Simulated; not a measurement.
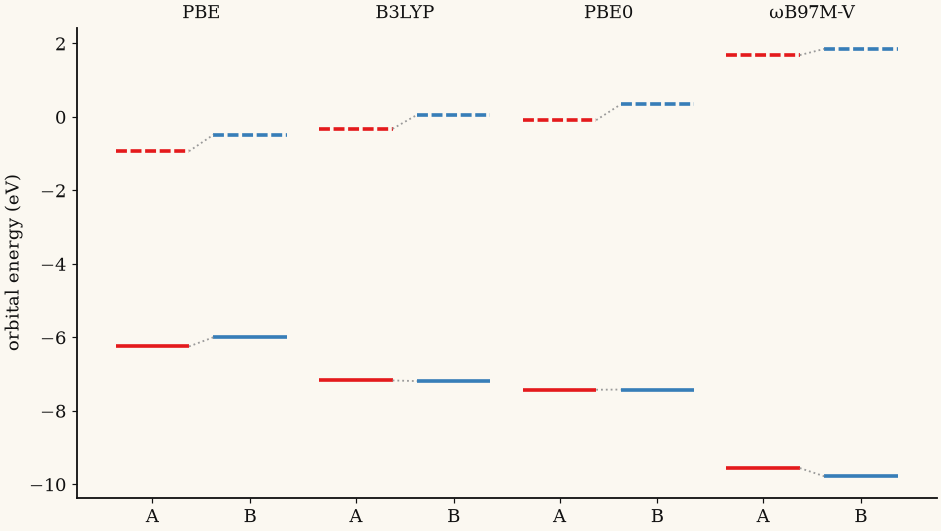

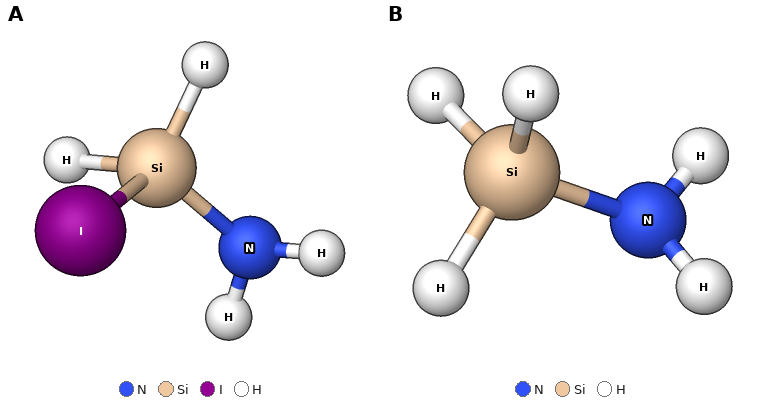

One change: A, SiNH₄I (SMILES N[SiH2]I), becomes B, SiNH₅ (SMILES N[SiH3]). I on Si is replaced by H. HOMO (solid) and LUMO (dashed) computed in def2-TZVPP at PBE0-D4/def2-TZVP geometries, both minima by their frequencies, gas phase. Empty levels above zero depend strongly on the basis.

Q: What does the change do to HOMO and LUMO?

A: PBE: the HOMO rises by 0.25 eV, the LUMO rises by 0.45 eV, and the separation goes from 5.31 to 5.51 eV. B3LYP: the HOMO falls by 0.02 eV, the LUMO rises by 0.38 eV, and the separation goes from 6.85 to 7.25 eV. PBE0: the HOMO hardly moves, the LUMO rises by 0.43 eV, and the separation goes from 7.34 to 7.76 eV. ωB97M-V: the HOMO falls by 0.22 eV, the LUMO rises by 0.17 eV, and the separation goes from 11.24 to 11.63 eV.

Q: Do the functionals agree on the effect?

A: Not on every direction; the HOMO shift lies between −0.22 and 0.25 eV and the LUMO shift between 0.17 and 0.45 eV, while the separations themselves differ by up to 6.1 eV between functionals.

Note: core potentials past krypton; spin-orbit coupling is left out, and with I it can shift these values.
